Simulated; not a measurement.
# Nudged elastic band, with input and output: B$_{2}$H$_{2}$O

B$_{2}$H$_{2}$O, computed with UKS PBE-D4/def2-SVP.

It belongs to a series of runs on one base structure; here: band between the two ends. Figures and captions count atoms from 1; the log counts them from 0 in places.

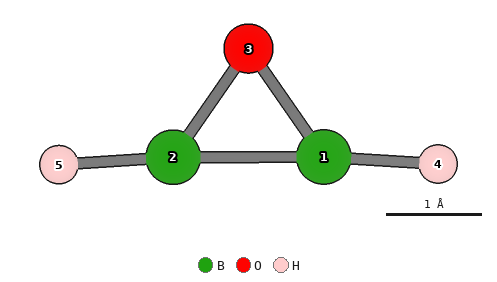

Fig. 1: The starting structure (ball-and-stick view, seen on its broad side; atoms are numbered from 1 in the order of the input).

### Input
```yaml
crystal:
  periodic: [false, false, false]
  atoms:
    - { symbol: B, position_ang: [-0.722176, -0.141453, -0.355731] }
    - { symbol: B, position_ang: [0.636426, 0.484019, 0.169649] }
    - { symbol: O, position_ang: [0.204382, -0.8165, 0.443522] }
    - { symbol: H, position_ang: [-1.769571, -0.550378, -0.790085] }
    - { symbol: H, position_ang: [1.65094, 1.024311, 0.532645] }
magnetization:
  spin_polarized: true
basis:
  gaussian: { orbitals: def2-SVP }
hamiltonian:
  xc: pbe
  dispersion: d4
neb:
  order_check: false
  images: 5
  f_tol: 0.05
  max_iterations: 60
  final_atoms:
    - { symbol: B, position_ang: [-0.3019275, 1.74558039, -0.86999853] }
    - { symbol: B, position_ang: [0.10907537, 0.29692383, -0.05647642] }
    - { symbol: O, position_ang: [-0.68424854, -0.81151818, -0.06593105] }
    - { symbol: H, position_ang: [-0.30491795, -1.55022438, 0.44564642] }
    - { symbol: H, position_ang: [1.18201962, 0.31923734, 0.54675958] }
  initial_path:
    images:
      - { positions_ang: [[-0.722176, -0.141453, -0.355731], [0.636426, 0.484019, 0.169649], [0.204382, -0.8165, 0.443522], [-1.769571, -0.550378, -0.790085], [1.65094, 1.024311, 0.532645]] }
      - { positions_ang: [[-0.74257291, -0.00144319, -0.42335324], [0.61478297, 0.4932042, 0.15356431], [0.09301329, -0.76712306, 0.36016789], [-1.59697422, -0.66196913, -0.64689965], [1.63175187, 0.93733018, 0.55652069]] }
      - { positions_ang: [[-0.76296982, 0.13856663, -0.49097547], [0.59313995, 0.50238939, 0.13747961], [-0.01835542, -0.71774612, 0.27681377], [-1.42437745, -0.77356026, -0.50371429], [1.61256374, 0.85034936, 0.58039638]] }
      - { positions_ang: [[-0.78336672, 0.27857644, -0.55859771], [0.57149692, 0.51157459, 0.12139492], [-0.12972413, -0.66836918, 0.19345966], [-1.25178067, -0.88515139, -0.36052894], [1.59337561, 0.76336854, 0.60427207]] }
      - { positions_ang: [[-0.62288698, 0.76757776, -0.66239798], [0.4173564, 0.44002433, 0.06210447], [-0.3145656, -0.71608551, 0.10699609], [-0.93615976, -1.10684238, -0.09180382], [1.45625695, 0.61532481, 0.58510124]] }
      - { positions_ang: [[-0.46240724, 1.25657908, -0.76619826], [0.26321589, 0.36847408, 0.00281402], [-0.49940707, -0.76380184, 0.02053252], [-0.62053886, -1.32853338, 0.1769213], [1.31913828, 0.46728107, 0.56593041]] }
      - { positions_ang: [[-0.3019275, 1.74558039, -0.86999853], [0.10907537, 0.29692383, -0.05647642], [-0.68424854, -0.81151818, -0.06593105], [-0.30491795, -1.55022438, 0.44564642], [1.18201962, 0.31923734, 0.54675958]] }
```

Hardware: 1 thread of Intel Xeon (Sapphire Rapids), 176 GiB of memory available, shared host.

Launch command:
```bash
dft run input.yaml --threads 1 --pin off --max-ram 2048MiB --backend cpu --events-out ev --progress --plain --runs-dir out
```

### Output
```
Engine: dft, x86_64-unknown-linux-gnu
Functional definition: PBE
  parameter kappa = 0.804
  parameter beta = 0.06672455060314922
  exchange = pbe_x(kappa = kappa, mu = beta*pi^2/3)
  correlation = pbe_c(beta = beta)
567 factors; their error is unknown
mean field evaluation 1: about -3421.5685 eV, gradient 2.8e1 eV
mean field evaluation 2: about -3409.1440 eV, gradient 6.2e1 eV
mean field evaluation 4: about -3424.8413 eV, gradient 1.7e0 eV
mean field evaluation 8: about -3424.8422 eV, gradient 1.5e-2 eV
mean field -3424.84216695 eV, -125.8606281941 hartree, gradient 1.8e-5 eV, S^2 0.000000; 0 other end points of the search recorded, 0 dependent functions left out
the calculation of the forces begins
reference -3424.84219538 eV, -125.8606292390 hartree; 10, 10 occupied and 42, 42 virtual orbitals, 567 factors
567 factors; their error is unknown
mean field evaluation 16: about -3396.8334 eV, gradient 7.5e1 eV
mean field evaluation 32: about -3421.0499 eV, gradient 1.9e-5 eV
mean field evaluation 64: about -3421.2665 eV, gradient 9.4e-1 eV
mean field -3421.38609985 eV, -125.7336200708 hartree, gradient 2.1e-5 eV, S^2 0.758481; 9 other end points of the search recorded, 0 dependent functions left out
[... from here on the field's lines of each further geometry are left out, up to the last ...]
NEB iter   1: max|band force component| = 8.090e1 eV/Å  barrier→ = 15.0684 eV  barrier← = 11.6210 eV  Δτ_max = 0.1993 Å  (730 SCF iters)
NEB iter   2: max|band force component| = 4.468e0 eV/Å  barrier→ = 4.7987 eV  barrier← = 1.3514 eV  Δτ_max = 0.1925 Å  (190 SCF iters)
NEB iter   3: max|band force component| = 3.553e0 eV/Å  barrier→ = 4.5543 eV  barrier← = 1.1070 eV  Δτ_max = 0.1981 Å  (221 SCF iters)
NEB iter   4: max|band force component| = 1.862e0 eV/Å  barrier→ = 4.1665 eV  barrier← = 0.7191 eV  Δτ_max = 0.1893 Å  (186 SCF iters)
NEB iter   5: max|band force component| = 2.077e0 eV/Å  barrier→ = 3.8940 eV  barrier← = 0.4466 eV  Δτ_max = 0.0997 Å  (189 SCF iters)
NEB iter   6: max|band force component| = 8.068e-1 eV/Å  barrier→ = 3.8473 eV  barrier← = 0.3999 eV  Δτ_max = 0.0747 Å  (183 SCF iters)
NEB iter   7: max|band force component| = 5.940e-1 eV/Å  barrier→ = 3.8516 eV  barrier← = 0.4042 eV  Δτ_max = 0.0611 Å  (180 SCF iters)
NEB iter   8: max|band force component| = 1.349e0 eV/Å  barrier→ = 3.8554 eV  barrier← = 0.4080 eV  Δτ_max = 0.0309 Å  (181 SCF iters)
NEB iter   9: max|band force component| = 6.480e-1 eV/Å  barrier→ = 3.8455 eV  barrier← = 0.3982 eV  CI = image 5  Δτ_max = 0.0625 Å  (174 SCF iters)
NEB iter  10: max|band force component| = 7.886e-1 eV/Å  barrier→ = 3.9226 eV  barrier← = 0.4753 eV  CI = image 5  Δτ_max = 0.1211 Å  (174 SCF iters)
NEB iter  11: max|band force component| = 8.288e-1 eV/Å  barrier→ = 3.8684 eV  barrier← = 0.4210 eV  CI = image 5  Δτ_max = 0.1923 Å  (184 SCF iters)
NEB iter  12: max|band force component| = 6.010e-1 eV/Å  barrier→ = 3.9774 eV  barrier← = 0.5300 eV  CI = image 5  Δτ_max = 0.1833 Å  (183 SCF iters)
NEB iter  13: max|band force component| = 4.986e-1 eV/Å  barrier→ = 4.0081 eV  barrier← = 0.5608 eV  CI = image 5  Δτ_max = 0.0245 Å  (207 SCF iters)
NEB iter  14: max|band force component| = 3.837e-1 eV/Å  barrier→ = 4.0039 eV  barrier← = 0.5565 eV  CI = image 5  Δτ_max = 0.0277 Å  (192 SCF iters)
NEB iter  15: max|band force component| = 7.829e-2 eV/Å  barrier→ = 4.0020 eV  barrier← = 0.5546 eV  CI = image 5  Δτ_max = 0.0060 Å  (179 SCF iters)
the calculation of the forces begins
reference -3421.34465640 eV, -125.7320970521 hartree; 10, 10 occupied and 42, 42 virtual orbitals, 567 factors
567 factors; their error is unknown
mean field evaluation 992: about -3420.2199 eV, gradient 2.5e0 eV
mean field evaluation 1024: about -3420.8221 eV, gradient 2.9e-1 eV
mean field -3420.83201034 eV, -125.7132576566 hartree, gradient 3.2e-6 eV, S^2 0.925413; 12 other end points of the search recorded, 0 dependent functions left out
the calculation of the forces begins
reference -3420.83203929 eV, -125.7132587207 hartree; 10, 10 occupied and 42, 42 virtual orbitals, 567 factors
NEB iter  16: max|band force component| = 1.996e-2 eV/Å  barrier→ = 4.0017 eV  barrier← = 0.5544 eV  CI = image 5  Δτ_max = 0.0000 Å  (802 SCF iters)
```

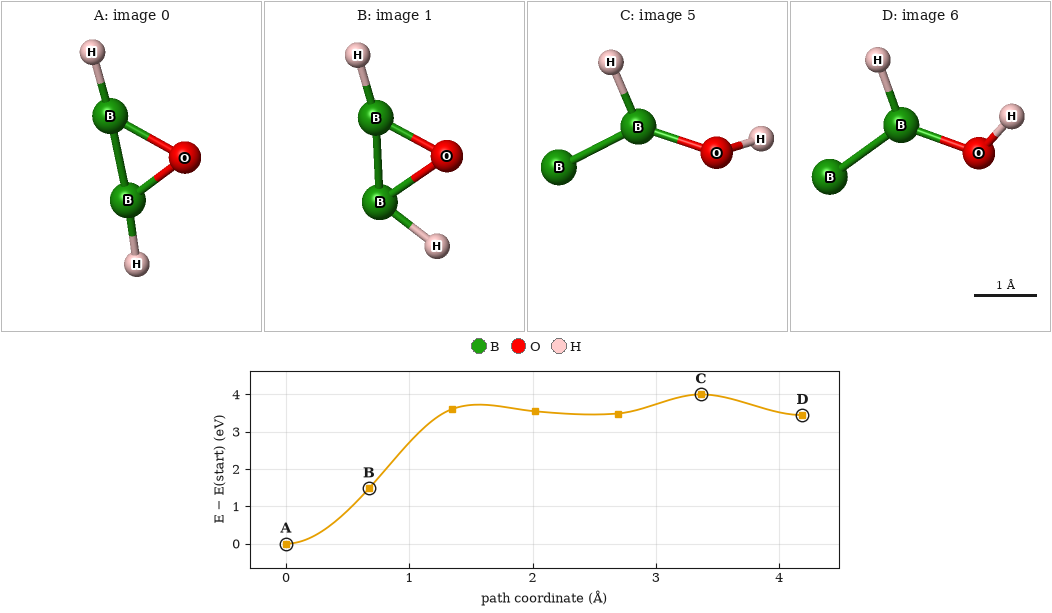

Fig. 2: Images of the last band (counted from 0; ball-and-stick, seen at a tilt) above the energy along the path; the line is a cubic interpolation that uses the forces. The highest image is number 5, 4.002 eV above the start and 0.554 eV above the end (the climbing image); the end lies 3.447 eV above the start. The path is 4.19 Å long. The band converged in 16 iterations.

```
Total energy: -3420.89179137 eV, -125.7154545690 hartree
Atom 0 at    -0.279865     1.583754    -0.971741 Å, force    -0.005505    -0.007683     0.001857 eV/Å
Atom 1 at     0.121385     0.298802     0.048310 Å, force     0.015508     0.005412    -0.004259 eV/Å
Atom 2 at    -0.569057    -0.799919     0.477339 Å, force    -0.008108     0.019267     0.016916 eV/Å
Atom 3 at    -0.543149    -1.641421    -0.000969 Å, force     0.005492    -0.010483    -0.015451 eV/Å
Atom 4 at     1.270688     0.558783     0.447061 Å, force    -0.007387    -0.006514     0.000937 eV/Å
Dipole moment:     0.003378    -0.485106    -0.049463 e Å
this run last wrote the band of iteration 16 to [file]
```

### The last band as extended XYZ (Å, eV, eV/Å)
```
5
Properties=species:S:1:pos:R:3:forces:R:3 image=0 energy=-3424.89349
B    -0.7222   -0.1415   -0.3557   -0.0004  -0.0001  -0.0001
B     0.6364    0.4840    0.1696    0.0004   0.0001   0.0002
O     0.2044   -0.8165    0.4435    0.0000  -0.0001   0.0001
H    -1.7696   -0.5504   -0.7901    0.0000   0.0001   0.0000
H     1.6509    1.0243    0.5326   -0.0001   0.0001  -0.0001
5
Properties=species:S:1:pos:R:3:forces:R:3 image=1 energy=-3423.41374
B    -0.8214    0.2132   -0.5520    0.6180  -1.9877   1.1408
B     0.5954    0.4511    0.1597    0.5582   0.3769   0.1681
O     0.0713   -0.7497    0.3382    0.5557   0.5217   0.1091
H    -1.4667   -0.7808   -0.5246   -2.1948   0.5113  -1.4518
H     1.6214    0.8661    0.5788    0.4628   0.5779   0.0339
5
Properties=species:S:1:pos:R:3:forces:R:3 image=2 energy=-3421.28801
B    -0.9286    0.5694   -0.7538   -0.1466  -0.9338   0.2871
B     0.4976    0.3825    0.1311    0.2570   0.0922   0.1096
O    -0.0300   -0.8426    0.3172    0.0255   0.2028  -0.0660
H    -1.0802   -0.8675   -0.2700   -0.3516   0.5453  -0.4162
H     1.5412    0.7581    0.5755    0.2157   0.0935   0.0855
5
Properties=species:S:1:pos:R:3:forces:R:3 image=3 energy=-3421.34506
B    -0.8171    1.0753   -0.8902    0.0419   0.2185  -0.0625
B     0.3742    0.3269    0.0837   -0.0601  -0.0201  -0.0265
O    -0.0650   -0.9487    0.3381   -0.0064  -0.0474   0.0153
H    -0.9344   -1.1259   -0.0864    0.0754  -0.1318   0.0949
H     1.4423    0.6724    0.5548   -0.0508  -0.0192  -0.0212
5
Properties=species:S:1:pos:R:3:forces:R:3 image=4 energy=-3421.40450
B    -0.4779    1.5102   -0.8735   -0.0499  -0.0913  -0.0259
B     0.2059    0.2477    0.0326    0.0524  -0.0141  -0.0071
O    -0.1135   -1.0203    0.4040    0.2010  -0.0905  -0.0482
H    -0.9018   -1.4056   -0.0145   -0.1961   0.1371  -0.0023
H     1.2873    0.6680    0.4514   -0.0074   0.0588   0.0836
5
Properties=species:S:1:pos:R:3:forces:R:3 image=5 energy=-3420.89176
B    -0.2799    1.5838   -0.9717   -0.0055  -0.0077   0.0019
B     0.1214    0.2988    0.0483    0.0155   0.0054  -0.0043
O    -0.5691   -0.7999    0.4773   -0.0081   0.0193   0.0169
H    -0.5431   -1.6414   -0.0010    0.0055  -0.0105  -0.0155
H     1.2707    0.5588    0.4471   -0.0074  -0.0065   0.0009
5
Properties=species:S:1:pos:R:3:forces:R:3 image=6 energy=-3421.44612
B    -0.3019    1.7456   -0.8700    0.0000   0.0007  -0.0003
B     0.1091    0.2969   -0.0565   -0.0006  -0.0009   0.0004
O    -0.6842   -0.8115   -0.0659   -0.0001  -0.0002  -0.0003
H    -0.3049   -1.5502    0.4456    0.0000   0.0000   0.0002
H     1.1820    0.3192    0.5468    0.0007   0.0003   0.0001
```

### Results in brief

| quantity | value |
| --- | --- |
| outcome | converged |
| highest image above the start | 4.002 eV |
| highest image above the end | 0.554 eV |
| wall time | 2.6 min |
| peak memory | 0.13 GiB |

### Notes

⟨S²⟩ is 0.93 against 0.00 for a pure state: the solution is spin-contaminated. Whether the highest image is a saddle point, and of what order, was not checked.
